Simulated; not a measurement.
# HfN/AlN/NbN: conductance against the thickness of the layer, part 7 of 7

Aim: the conductance of HfN/AlN/NbN junctions as the barrier thickens. The lower electrode is HfN rock salt(111), the upper one NbN rock salt(111); the barrier is AlN wurtzite(0001) (whole bilayers). In the first transport cell, after relaxation, the nearest pair of electrode and barrier is N–Al at 2.53 Å, at a slant, at the lower face and Nb–N at 2.09 Å, along the normal, at the upper one. All share a net of side 3.13 Å, which strains the lower electrode by -2.3 %, the upper one by +0.1 % and the barrier by +0.0 %, against typed lattice constants near PBE's. The first steps treat the bulk electrodes alone.

PBE DFT, plane waves, PAW files (the session's first sound run).

So far, transmission at the Fermi level (a spin, zone mean): step 5 (transmission over a wide range of energy) 1.3e-4; step 6 (conductance on a fine mesh, atomic planes in the barrier 4, gap between the …) 0.0255; step 7 (conductance on a fine mesh, 38 atoms) 1.3e-4; step 8 (conductance on a fine mesh, atomic planes in the barrier 12, gap between the …) 1.3e-5; step 9 (conductance on a fine mesh, atomic planes in the barrier 16, gap between the …) 1.8e-7.

### Step 12. A check of the settings, 38 atoms: accuracy = "high"

This step: PBE DFT, plane waves, PAW files; ballistic transmission by layer matching between semi-infinite leads; changed: accuracy = "high".

System of this step: HfN/AlN/NbN. The cell holds 38 atoms: 19 N, 7 Hf, 4 Al and 8 Nb. Its edges and angles: a = 3.130 Å, b = 3.130 Å, c = 62.540 Å, α = 90.0°, β = 90.0°, γ = 120.0°. Regions: left electrode, 15 atoms (8 N and 7 Hf); barrier, 8 atoms (4 N and 4 Al); right electrode, 15 atoms (8 Nb and 7 N). Vacuum lies along c.

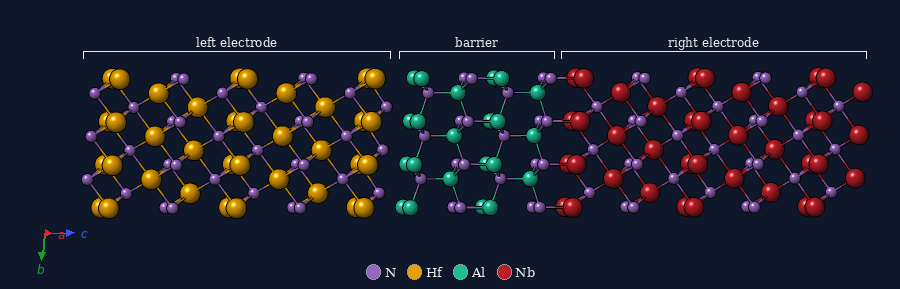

The cell of this step (nitrogen purple, hafnium orange, aluminium teal, niobium red). Bonds to atoms that aren't drawn are left out. 1×3×1 cells are drawn. Some periodic images of atoms are drawn too.

It is meant to test how the run responds. Where the input is shown as a difference, that is against the step before, not the twin.

Input file input.yaml:

```yaml
crystal:
  lattice:
    - [3.13, 0.0, 0.0]
    - [-1.565, 2.7106595138, 0.0]
    - [0.0, 0.0, 62.5395754701]
  atoms:
    - { symbol: "N", position: [0.66666667, 0.33333333, 0.1119291256] }
    - { symbol: Hf, position: [0.0, 0.0, 0.1334383197] }
    - { symbol: "N", position: [0.33333333, 0.66666667, 0.1549475137] }
    - { symbol: Hf, position: [0.66666667, 0.33333333, 0.1764567078] }
    - { symbol: "N", position: [0.0, 0.0, 0.1979659018] }
    - { symbol: Hf, position: [0.33333333, 0.66666667, 0.2194750958] }
    - { symbol: "N", position: [0.66666667, 0.33333333, 0.2409842899] }
    - { symbol: Hf, position: [0.0, 0.0, 0.2624934839] }
    - { symbol: "N", position: [0.33333333, 0.66666667, 0.2840026779] }
    - { symbol: Hf, position: [0.66666667, 0.33333333, 0.305511872] }
    - { symbol: "N", position: [0.0, 0.0, 0.327021066] }
    - { symbol: Hf, position: [0.33333333, 0.66666667, 0.3485302601] }
    - { symbol: "N", position: [0.66666667, 0.33333333, 0.3700394541] }
    - { symbol: Hf, position: [0.0, 0.0, 0.3915486481] }
    - { symbol: "N", position: [0.33333333, 0.66666667, 0.410373971] }
    - { symbol: "N", position: [0.66666667, 0.33333333, 0.4488608041] }
    - { symbol: Al, position: [0.0, 0.0, 0.4386924502] }
    - { symbol: "N", position: [0.0, 0.0, 0.4891389032] }
    - { symbol: Al, position: [0.66666667, 0.33333333, 0.4791255471] }
    - { symbol: "N", position: [0.66666667, 0.33333333, 0.5293962719] }
    - { symbol: Al, position: [0.0, 0.0, 0.5194081622] }
    - { symbol: "N", position: [0.0, 0.0, 0.5691407064] }
    - { symbol: Al, position: [0.66666667, 0.33333333, 0.5597315894] }
    - { symbol: Nb, position: [0.0, 0.0, 0.6025090486] }
    - { symbol: "N", position: [0.33333333, 0.66666667, 0.6232390929] }
    - { symbol: Nb, position: [0.66666667, 0.33333333, 0.6436107684] }
    - { symbol: "N", position: [0.0, 0.0, 0.6639824439] }
    - { symbol: Nb, position: [0.33333333, 0.66666667, 0.6843541194] }
    - { symbol: "N", position: [0.66666667, 0.33333333, 0.7047257949] }
    - { symbol: Nb, position: [0.0, 0.0, 0.7250974704] }
    - { symbol: "N", position: [0.33333333, 0.66666667, 0.7454691459] }
    - { symbol: Nb, position: [0.66666667, 0.33333333, 0.7658408214] }
    - { symbol: "N", position: [0.0, 0.0, 0.7862124969] }
    - { symbol: Nb, position: [0.33333333, 0.66666667, 0.8065841724] }
    - { symbol: "N", position: [0.66666667, 0.33333333, 0.8269558479] }
    - { symbol: Nb, position: [0.0, 0.0, 0.8473275234] }
    - { symbol: "N", position: [0.33333333, 0.66666667, 0.8676991989] }
    - { symbol: Nb, position: [0.66666667, 0.33333333, 0.8880708744] }
kpoints:
  mp_grid: { grid: [12, 12, 1] }
scf:
  occupations: { method: fermi_dirac, width: 0.1 }
  max_iter: 150
hamiltonian:
  xc: pbe
output:
  transmission:
    kmesh: [12, 12]
    e_range: [-4, 2]
    de: 0.1
    leads: [[6, 8], [30, 32]]
  dos: { projected: true, e_range: [-6, 5], de: 0.05 }
  write_potential: true
  write_density: true
  volumetric_format: npy
accuracy: high
```

Launch:

```console
dft run input.yaml --threads 4 --pin off --max-ram 12288MiB --backend cpu --events-out ev --progress --plain --runs-dir out
```

Numbers of over 12 decimals in the logs are rounded to 6 here.

Output:

```text
[...]
Crystal: 38 atoms, lattice volume = 530.609 Å³
Basis set: ecut = 420 eV, 10289 PW (Γ)
Bands: 236, of which v1, the nominal top of the filled ones, is band 197 counted from 1 (196 counted from 0)
Symmetry: 6 space group operations
[...]
k-points: 19 of 144 (time reversal used)
[...]
SCF iter   1: F=—  HF=-155961.411761 eV  |F-HF|=—  |Δ(HF+E_count)|=         —  Δρ=3.17e-2  dr2=1.63e3  ethr=1.77e-3  ⟨swp⟩=8.1  Hψ=20569  notcnv=0  defer=11
[...]
SCF iter  14: F=-155957.409816 eV  HF=-155957.409816 eV  |F-HF|=2.88e-8  |Δ(HF+E_count)|=   7.28e-9  Δρ=1.22e-6  dr2=3.30e-8  ethr=2.54e-11  ⟨swp⟩=14.1  Hψ=17371  notcnv=0
SCF 1 converged in 14 iterations: F = -155957.409816 eV  dr2 = 3.30e-8
[...]
transmission: 109 of 1083 steps passed
transmission: 219 of 1083 steps passed
[...]
transmission: 1083 of 1083 steps passed
[...]
SCF converged after 14 iterations
Free energy (F): -155957.409816 eV
[...]
Internal energy: -155956.932019 eV  (E = F + TS)
E sigma→0 (E₀):  -155957.170917 eV
Entropy (-TS):   -0.477797 eV (-12.574 meV/atom)
Fermi energy:    13.740918 eV
[...]
--- Band table (eV; the first three rows and the last of 19) ---
  k-point 0: bands = [... 193 lower, 13.0291, 13.2474, 13.2922, 13.2922, 13.4831, 13.5299, 13.5299, 13.7074, ... 35 higher]
  k-point 1: bands = [... 193 lower, 13.0687, 13.1603, 13.3147, 13.4266, 13.4362, 13.5315, 13.5900, 13.7219, ... 35 higher]
  k-point 2: bands = [... 193 lower, 13.0200, 13.3145, 13.3747, 13.3782, 13.5279, 13.6154, 13.7720, 13.8281, ... 35 higher]
  k-point 18: bands = [... 193 lower, 13.5352, 13.8941, 14.1940, 14.2142, 14.3172, 14.6688, 14.6918, 14.6970, ... 35 higher]
--- Transmission ---
  basis      : 73 plane waves across, 57 finite elements along
  points     : 19, standing for a mesh of 12 x 12
[...]
channels       : 1.291667e0 a spin
[...]
slowest decay  : 0.3695 /Å at (0.3333, 0.3333)
[...]
channels       : 1.763889e0 a spin
[...]
slowest decay  : 0.0344 /Å at (0.3333, 0.3333)
  junction   : crystal 0 to crystal 1, 16.26 to 45.22 Å
    transmission   : 1.344720e-4 a spin
[...]
```

Wall time 4.3 min (4 threads of Arm Neoverse V1, shared host); peak memory 4.3 GiB.

This step gave:

- free energy: -155957.4098 eV
- Fermi energy: 13.74 eV
- transmission at the Fermi level (a spin, zone mean): 1.34e-4
- channels of the lower lead: 1.292
- channels of the upper lead: 1.764
- potential step in the upper lead: 17.6 meV

One spin. Table of transmission, zone mean by energy, zero at the Fermi level:

```csv
energy (eV),"transmission, zone mean"
-4.000,0.00183
-3.500,0.0515
-3.000,0.0207
-2.800,0.0431
-2.500,0.00841
-2.300,0.0267
-2.000,0.00111
-1.500,4.2e-4
-1.000,2.4e-4
-0.500,1.1e-4
0.000,1.3e-4
0.500,4.5e-5
1.000,4.7e-5
1.500,8.7e-5
2.000,1.9e-4
```

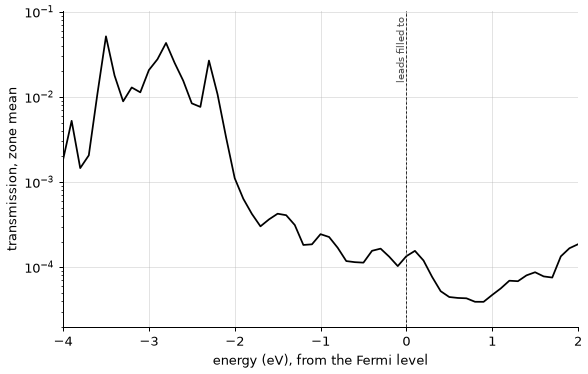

Transmission, zone mean against energy.

One spin. Open channels, zone mean against energy, zero at the Fermi level:

```csv
energy (eV),lower lead,upper lead
-4.0000,0.812,0.208
-3.8000,0.417,0.208
-3.5000,0.25,0.333
-3.3000,0.167,0.417
-3.0000,0.118,0.396
-2.8000,0.188,0.646
-2.5000,0.271,0.729
-2.3000,0.396,0.729
-2.0000,0.396,0.938
-1.8000,0.521,1.04
-1.5000,0.729,1.25
-1.3000,0.729,1.33
-1.0000,0.812,1.46
-0.8000,0.944,1.54
-0.5000,1.11,1.67
-0.3000,1.15,1.88
0.0000,1.29,1.76
0.2000,1.33,1.93
0.5000,1.5,2.06
0.7000,1.46,2.18
1.0000,1.67,2.31
1.2000,1.71,2.60
1.5000,1.71,2.58
1.7000,1.62,2.65
2.0000,1.80,2.24
```

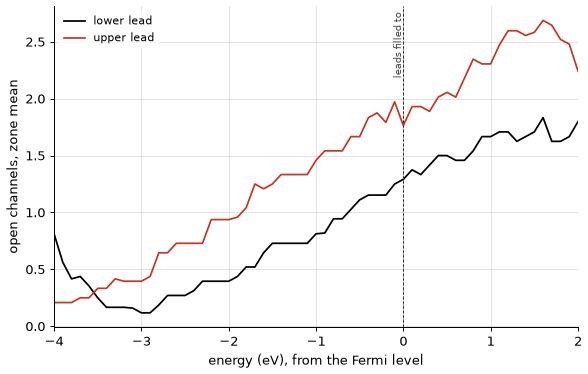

Open channels, zone mean against energy.

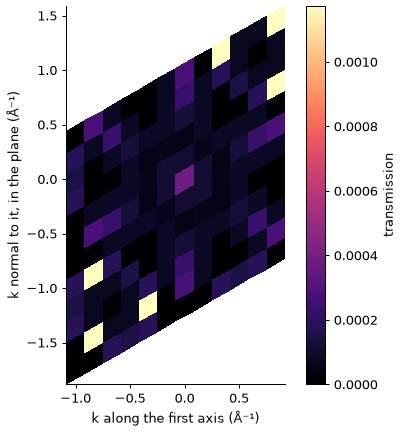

Transmission over k1 and k2. At 0.0000 eV from the Fermi level.

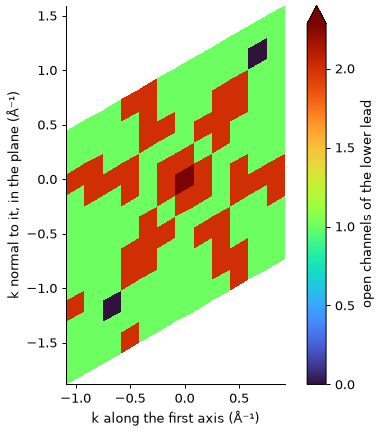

Open channels of the lower lead over k1 and k2. At 0.0000 eV from the Fermi level.

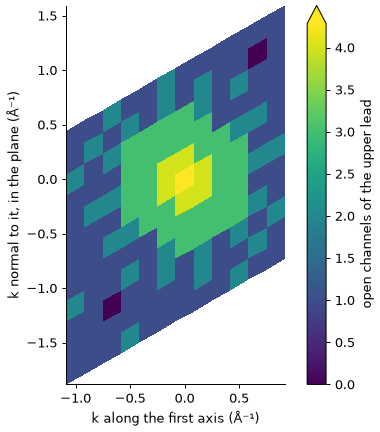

Open channels of the upper lead over k1 and k2. At 0.0000 eV from the Fermi level.

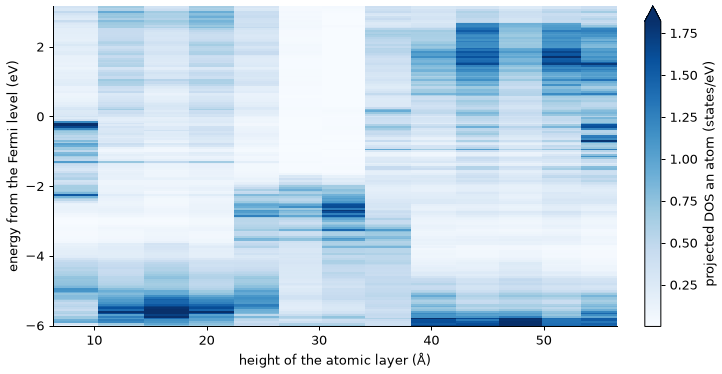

Projected DOS an atom over height of the atomic layer and energy from the Fermi level. Layers: N Hf N Hf N Hf N Hf N Hf N Hf N Hf N Al N Al N Al N Al N Nb N Nb N Nb N Nb N Nb N Nb N Nb N Nb; projections on atoms miss part of the total, and the computed bands can run out at the top of the range; a column is the mean of 3 neighbouring layers, the last of those left over.

The transmission at the Fermi level, both spins, is 2.7e-4 against 2.7e-4 in the twin: no change within 1 %.

### Step 13. A repeat with changed settings, 34 atoms

This step: PBE DFT, plane waves, PAW files; ballistic transmission by layer matching between semi-infinite leads; changed: output.transmission.kmesh = [15, 15], output.transmission.kmesh = [15, 15].

System of this step: HfN/AlN/NbN. The cell holds 34 atoms: 17 N, 7 Hf, 2 Al and 8 Nb. Cell: a = 3.130 Å, b = 3.130 Å, c = 57.536 Å, α = 90.0°, β = 90.0°, γ = 120.0°. Regions: left electrode, 15 atoms (8 N and 7 Hf); barrier, 4 atoms (2 N and 2 Al); right electrode, 15 atoms (8 Nb and 7 N). Vacuum lies along c.

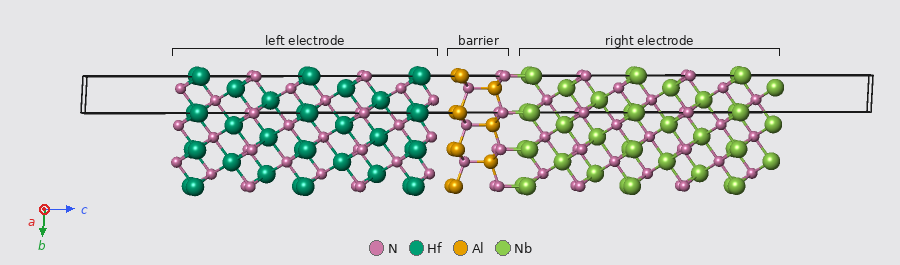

The cell of this step (nitrogen pink, hafnium teal, aluminium orange, niobium green). Bonds to atoms that aren't drawn are left out. 1×3×1 cells are drawn. Some periodic images of atoms are drawn too.

This run repeats an earlier one, its twin (the conductance run, 4 atomic planes between the electrodes), with one setting changed (output.transmission.kmesh; files written aside). It is meant to test whether the mesh across the current is converged. Where the input is shown as a difference, that is against the step before, not the twin.

Input file input.yaml:

```yaml
crystal:
  lattice:
    - [3.13, 0.0, 0.0]
    - [-1.565, 2.7106595138, 0.0]
    - [0.0, 0.0, 57.5362966615]
  atoms:
    - { symbol: "N", position: [0.66666667, 0.33333333, 0.1216623315] }
    - { symbol: Hf, position: [0.0, 0.0, 0.1450419361] }
    - { symbol: "N", position: [0.33333333, 0.66666667, 0.1684215407] }
    - { symbol: Hf, position: [0.66666667, 0.33333333, 0.1918011452] }
    - { symbol: "N", position: [0.0, 0.0, 0.2151807498] }
    - { symbol: Hf, position: [0.33333333, 0.66666667, 0.2385603544] }
    - { symbol: "N", position: [0.66666667, 0.33333333, 0.2619399589] }
    - { symbol: Hf, position: [0.0, 0.0, 0.2853195635] }
    - { symbol: "N", position: [0.33333333, 0.66666667, 0.308699168] }
    - { symbol: Hf, position: [0.66666667, 0.33333333, 0.3320787726] }
    - { symbol: "N", position: [0.0, 0.0, 0.3554583772] }
    - { symbol: Hf, position: [0.33333333, 0.66666667, 0.3788379817] }
    - { symbol: "N", position: [0.66666667, 0.33333333, 0.4022175863] }
    - { symbol: Hf, position: [0.0, 0.0, 0.4255971908] }
    - { symbol: "N", position: [0.33333333, 0.66666667, 0.4460595384] }
    - { symbol: "N", position: [0.66666667, 0.33333333, 0.4878931346] }
    - { symbol: Al, position: [0.0, 0.0, 0.4768405544] }
    - { symbol: "N", position: [0.0, 0.0, 0.5316737629] }
    - { symbol: Al, position: [0.66666667, 0.33333333, 0.5214464418] }
    - { symbol: Nb, position: [0.0, 0.0, 0.5679437712] }
    - { symbol: "N", position: [0.33333333, 0.66666667, 0.5904764723] }
    - { symbol: Nb, position: [0.66666667, 0.33333333, 0.6126196412] }
    - { symbol: "N", position: [0.0, 0.0, 0.6347628101] }
    - { symbol: Nb, position: [0.33333333, 0.66666667, 0.6569059791] }
    - { symbol: "N", position: [0.66666667, 0.33333333, 0.679049148] }
    - { symbol: Nb, position: [0.0, 0.0, 0.701192317] }
    - { symbol: "N", position: [0.33333333, 0.66666667, 0.7233354859] }
    - { symbol: Nb, position: [0.66666667, 0.33333333, 0.7454786548] }
    - { symbol: "N", position: [0.0, 0.0, 0.7676218238] }
    - { symbol: Nb, position: [0.33333333, 0.66666667, 0.7897649927] }
    - { symbol: "N", position: [0.66666667, 0.33333333, 0.8119081616] }
    - { symbol: Nb, position: [0.0, 0.0, 0.8340513306] }
    - { symbol: "N", position: [0.33333333, 0.66666667, 0.8561944995] }
    - { symbol: Nb, position: [0.66666667, 0.33333333, 0.8783376685] }
kpoints:
  mp_grid: { grid: [12, 12, 1] }
scf:
  occupations: { method: fermi_dirac, width: 0.1 }
  max_iter: 150
hamiltonian:
  xc: pbe
output:
  transmission:
    kmesh: [15, 15]
    e_range: [-0.26, 0.27]
    de: 0.0375
    leads: [[6, 8], [26, 28]]
```

Output:

```text
[...]
Crystal: 34 atoms, lattice volume = 488.159 Å³
Basis set: ecut = 420 eV, 9493 PW (Γ)
Bands: 227, of which v1, the nominal top of the filled ones, is band 189 counted from 1 (188 counted from 0)
Symmetry: 6 space group operations
[...]
k-points: 19 of 144 (time reversal used)
[...]
SCF iter   1: F=—  HF=-154112.466688 eV  |F-HF|=—  |Δ(HF+E_count)|=         —  Δρ=3.17e-2  dr2=1.24e3  ethr=1.77e-3  ⟨swp⟩=7.8  Hψ=19807  notcnv=0  defer=17
[...]
SCF iter  15: F=-154108.910234 eV  HF=-154108.910234 eV  |F-HF|=4.22e-9  |Δ(HF+E_count)|=   3.73e-9  Δρ=6.03e-7  dr2=4.37e-9  ethr=2.65e-11  ⟨swp⟩=13.2  Hψ=14178  notcnv=0
SCF 1 converged in 15 iterations: F = -154108.910234 eV  dr2 = 4.37e-9
[...]
transmission: 116 of 1134 steps passed
transmission: 230 of 1134 steps passed
[...]
transmission: 1134 of 1134 steps passed
SCF converged after 15 iterations
Free energy (F): -154108.910234 eV
[...]
Internal energy: -154108.432345 eV  (E = F + TS)
E sigma→0 (E₀):  -154108.671290 eV
Entropy (-TS):   -0.477889 eV (-14.056 meV/atom)
Fermi energy:    14.193936 eV
[...]
--- Band table (eV; the first three rows and the last of 19) ---
  k-point 0: bands = [... 185 lower, 13.4823, 13.6970, 13.7453, 13.7453, 13.9366, 13.9829, 13.9829, 14.1603, ... 34 higher]
  k-point 1: bands = [... 185 lower, 13.5210, 13.6138, 13.7678, 13.8780, 13.8893, 13.9846, 14.0436, 14.1733, ... 34 higher]
  k-point 2: bands = [... 185 lower, 13.4739, 13.7676, 13.8275, 13.8298, 13.9810, 14.0689, 14.2255, 14.2812, ... 34 higher]
  k-point 18: bands = [... 185 lower, 13.9884, 14.3498, 14.6477, 14.6674, 14.7733, 15.1212, 15.1446, 15.1501, ... 34 higher]
--- Transmission ---
  basis      : 73 plane waves across, 42 finite elements along
  points     : 27, standing for a mesh of 15 x 15
[...]
filled         : 1.5 meV under the level at which it is neutral
    channels       : 1.293333e0 a spin
[...]
slowest decay  : 0.3690 /Å at (0.3333, 0.3333)
[...]
filled         : 6.8 meV under the level at which it is neutral
    channels       : 1.862222e0 a spin
[...]
slowest decay  : 0.0088 /Å at (0.2000, 0.2000)
  junction   : crystal 0 to crystal 1, 16.26 to 40.47 Å
    transmission   : 2.079777e-2 a spin
    conductance    : 2.1114e13 S/m² at 300 K (2.1176e13 on every other energy)
[...]
resistance     : 4.6644e-2 Ω µm² beyond half of each lead's own
```

The job ended after 3 min (4 threads; peak memory 3.2 GiB; 11 min of CPU time).

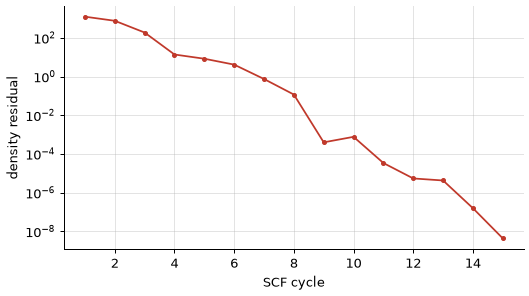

Residual by cycle in this run.

The run finished with changed settings (output.transmission.kmesh = [15, 15] and output.transmission.kmesh = [15, 15]); it serves as a test.

The conductance is 2.1e13 S/m² against 2.4e13 S/m² in the twin: a change of -11 %, at 0.71 times the CPU time.

Side by side:

```csv
quantity,this run,sound run,difference
"transmission at the Fermi level (a spin, zone mean)",0.020798,0.025526,-0.00473
channels of the lower lead,1.2933,1.24,0.0533
channels of the upper lead,1.8622,1.8156,0.0467
ballistic conductance of the lower lead (S/m²),1.191e15,1.147e15,4.4e13
ballistic conductance of the upper lead (S/m²),1.678e15,1.664e15,1.4e13
junction conductance (S/m²),2.111e13,2.368e13,-2.6e12
resistance-area product beyond the leads (Ω um²),0.046644,0.041502,0.00514
```

The two runs differ clearly in the transmission at the Fermi level (a spin, zone mean): 0.0208 against 0.0255.

### Step 14. Outcome

```json
{
 "1/G at 7.01 Å gap": "0.0422 Ω um²",
 "1/G at 22.0 Å gap": "5546 Ω um²",
 "decay constant β": "0.75 Å⁻¹"
}
```

What this shows: A fit of ln G against d gives β = 0.75 Å⁻¹, and step by step the slopes are 1.06, 0.45 and 0.85 Å⁻¹. They differ by more than a fifth, so the fit is an average; how much of this is a real bend and how much error of the runs wasn't traced. At the Fermi level the layers of the barrier in the wide-window run (8 planes) hold from 0.0022 to 0.066 states an eV and atom. The program's largest error estimate on these conductances is 135 %, from the leads' potential steps, in the run that gave 1.8e8 S/m², so that value may be off by a large factor, and what is derived from it shares the doubt. In 4 of these 4 runs a lead's potential steps by more than 25 meV, which the program flags as too much. No spin-orbit coupling, phonons, disorder or image charges enter; the interfaces are ordered, one cell wide and lattice-matched by strain. Semilocal gaps are too small, which can bring a band edge of the barrier nearer to the Fermi level than it is.

[Logs are printed without paths, hosts, clocks, repeated set-up lines and the standing remarks that a program may print on its own settings, such as how far it seeks lower states.]

[Hosts, paths, dates, database ids (printed as entryN), source tags and the programs' standing remarks are cut or masked in the printed files.]
